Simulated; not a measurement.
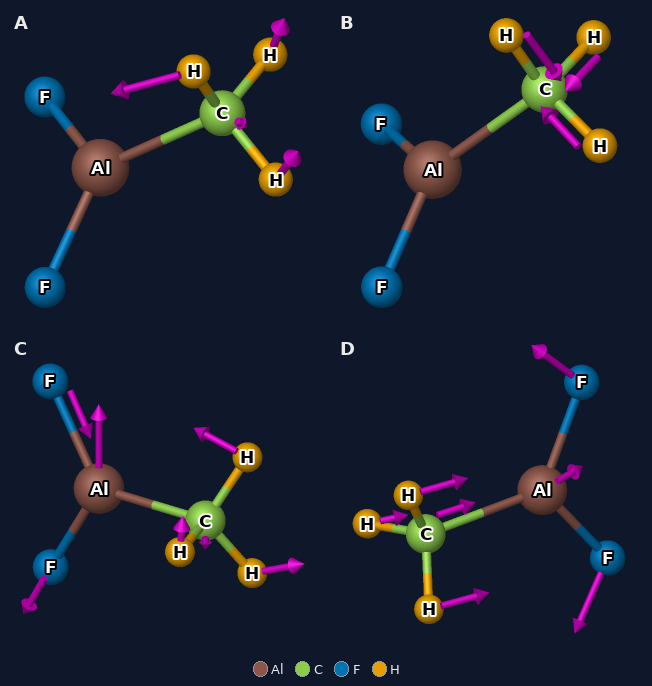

4 normal modes of one molecule or complex, as arrows. Harmonic vibrations computed with RKS PBE0-D4/def2-TZVP at a stationary point of the same level.

### Match the panels to the wavenumbers 250 cm⁻¹, 680 cm⁻¹, 920 cm⁻¹, 3052 cm⁻¹.

A: 680 cm⁻¹, Al–C–H bending
B: 3052 cm⁻¹, in-phase stretching of 3 C–H bonds
C: 920 cm⁻¹
D: 250 cm⁻¹, F–Al–F bending

The PBE0-D4/def2-TZVP vibrational analysis behind this (7 atoms in its input) took 82 s of wall time on 4 threads of Intel Xeon at 2.5 GHz. The host was shared with other jobs. The program was a development build.
